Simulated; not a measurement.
CCl$_{2}$···CH$_{4}$

```xyz
8

C    -0.2945   -2.2354   -0.0854
Cl    1.3480   -2.4038    0.3504
Cl   -0.4219   -2.0828   -1.7813
H    -0.6987    0.4874    0.6600
C    -0.1263    1.3439    0.3032
H     0.6546    1.0059   -0.3780
H     0.3296    1.8538    1.1514
H    -0.7906    2.0309   -0.2204
```

The reactant side of a reaction path; geometry: PBE0-D4/def2-TZVP.

Computed with RKS PBE0-D4/def2-TZVPP.

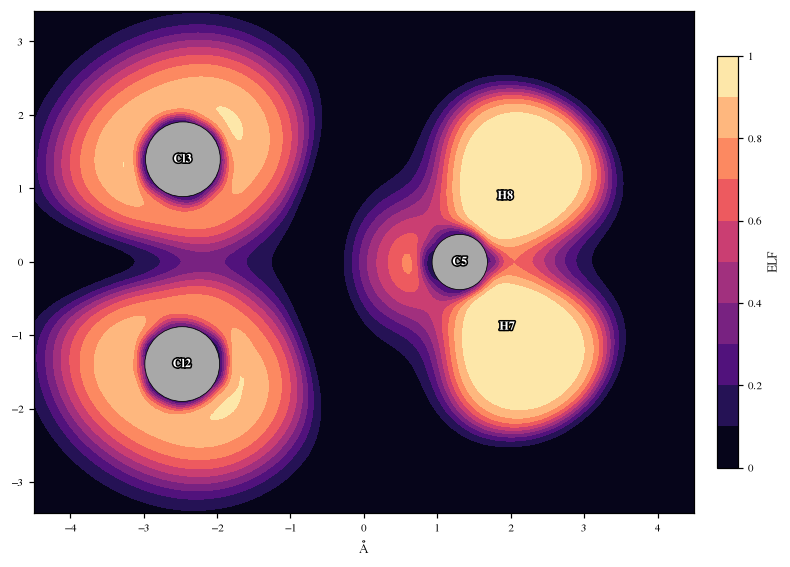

Figure 1. Electron localisation function on the plane of atoms H7, C5 and H8. Grey discs cover the atomic cores.

Describe what can be read from this map.

The section cuts through Cl, C and H sites.
C–H (1.09 Å): the ELF climbs to about 1 towards the hydrogen, as it does in any bond to H (an ordinary covalent bond to hydrogen).
The ELF also peaks beside Cl2 and Cl3, away from the bonds: lone-pair regions.

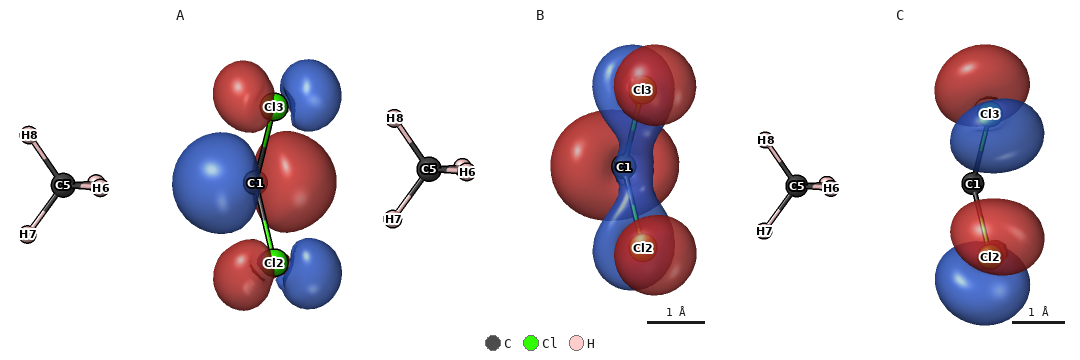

Figure 2. Three frontier orbitals at ±0.15 Å⁻³ᐟ² (blue and red are the two phases), in no order.

Which picture is the HOMO−1, the HOMO and the LUMO?

C is the HOMO−1 (−9.43 eV). Its weight (Hirshfeld) is mainly on Cl2 (about 50 %) and Cl3 (about 50 %); largely a combination of lone pairs on Cl2 and Cl3. B is the HOMO (−7.48 eV). By Hirshfeld shares it lies mainly on C1 (about 55 %), Cl2 (about 20 %) and Cl3 (about 20 %). A is the LUMO (−3.32 eV). Its weight (Hirshfeld) is mainly on C1 (about 55 %), Cl2 (about 20 %) and Cl3 (about 20 %).

What is the HOMO–LUMO gap?

4.16 eV between the orbital energies.

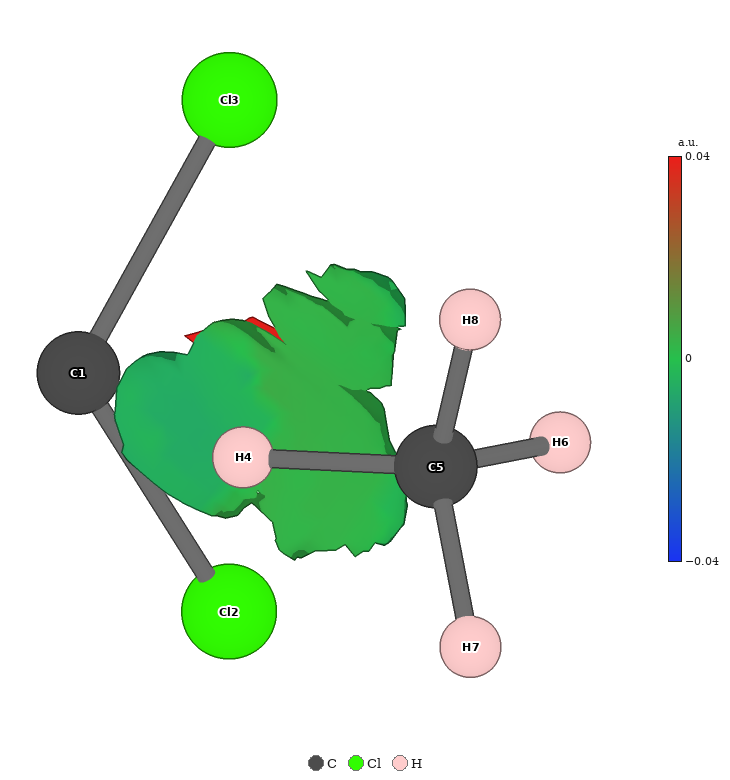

Figure 3. Non-covalent interaction (NCI) plot: the surface where the reduced density gradient is 0.6, for densities under 0.05 a.u., coloured by sign(λ₂)ρ; seen at an oblique angle.

What holds or crowds the atoms apart from the covalent bonds?

- Between H4 and C5 on one side and C1 on the other: a weak contact (green)
- In the angle between C1, Cl2 and Cl3: mostly steric crowding (olive to red)

The PBE0-D4/def2-TZVPP run behind this (8 atoms in its input) took 0.65 s (wall time) on 4 threads of AMD EPYC 9B45. Command: `dft run in.yaml --threads 4 --pin off --events-out ev --progress --plain --max-ram 9574MiB`. The host was shared, so the time is rough. The program was a development build.
